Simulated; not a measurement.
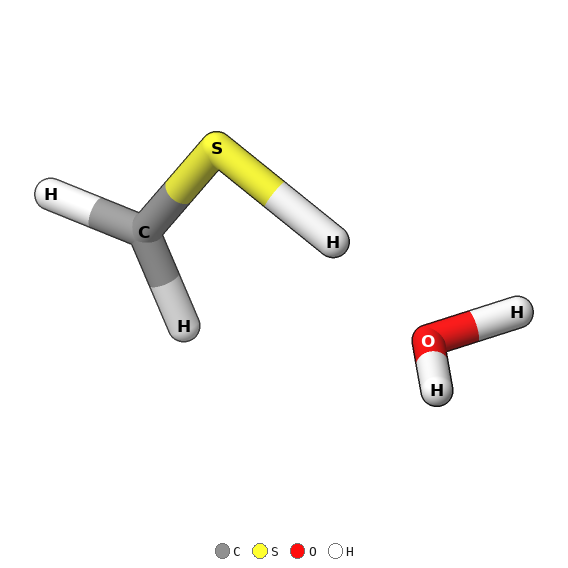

The picture shows the input geometry.

Input file:

```yaml
crystal:
  periodic: [false, false, false]
  atoms:
    - {symbol: C, position_ang: [1.030924, -1.283040, 0.607410]}
    - {symbol: S, position_ang: [1.432836, 0.291218, 0.461963]}
    - {symbol: O, position_ang: [-1.204808, 0.945589, -0.595684]}
    - {symbol: H, position_ang: [0.087040, 0.763957, -0.103935]}
    - {symbol: H, position_ang: [-1.775286, 1.542665, -0.065682]}
    - {symbol: H, position_ang: [-1.260935, 1.265108, -1.521677]}
    - {symbol: H, position_ang: [0.034310, -1.671059, 0.323759]}
    - {symbol: H, position_ang: [1.780155, -1.993943, 1.004478]}
basis:
  gaussian: {orbitals: def2-TZVP}
total_charge: 1
hamiltonian: {xc: pbe0, dispersion: d4}
relax: {f_tol: 0.005, max_steps: 200}
```

It was started with:

```sh
dft run in.yaml --threads 2 --pin off --events-out ev --progress --plain --max-ram 4352MiB
```

What the program printed (its end):

```
mean field -13986.93374011 eV, -514.0103342650 hartree, gradient 2.5e-5 eV, S^2 0.000000; 1 other end points of the search recorded, 0 dependent functions left out
the calculation of the forces begins
reference -13986.93376556 eV, -514.0103352003 hartree; 17, 17 occupied and 112, 112 virtual orbitals, 822 factors
Total energy: -13987.00545273 eV, -514.0129696552 hartree
Atom 0 at     1.032436    -1.285619     0.608971 Å, force    -0.001846     0.000151    -0.000708 eV/Å
Atom 1 at     1.452315     0.260658     0.472486 Å, force    -0.002720     0.001123    -0.001094 eV/Å
Atom 2 at    -1.200504     1.013243    -0.608075 Å, force    -0.000795     0.000242    -0.000315 eV/Å
Atom 3 at     0.203905     0.742000    -0.059477 Å, force     0.001711    -0.000375     0.000523 eV/Å
Atom 4 at    -1.840084     1.518880    -0.093119 Å, force     0.001991    -0.000736    -0.002873 eV/Å
Atom 5 at    -1.329023     1.252239    -1.533428 Å, force    -0.000232     0.000496     0.003594 eV/Å
Atom 6 at     0.046834    -1.645344     0.325571 Å, force     0.001083    -0.000549     0.000532 eV/Å
Atom 7 at     1.758357    -1.995562     0.997704 Å, force     0.000807    -0.000352     0.000341 eV/Å
Dipole moment:    -0.301325    -0.073512    -0.093471 e Å
```

Run time: the PBE0-D4/def2-TZVP run behind this (8 atoms in its input) needed 21 s (wall time) on 2 threads of Arm Neoverse V1. The host was shared, and the program was a development build.
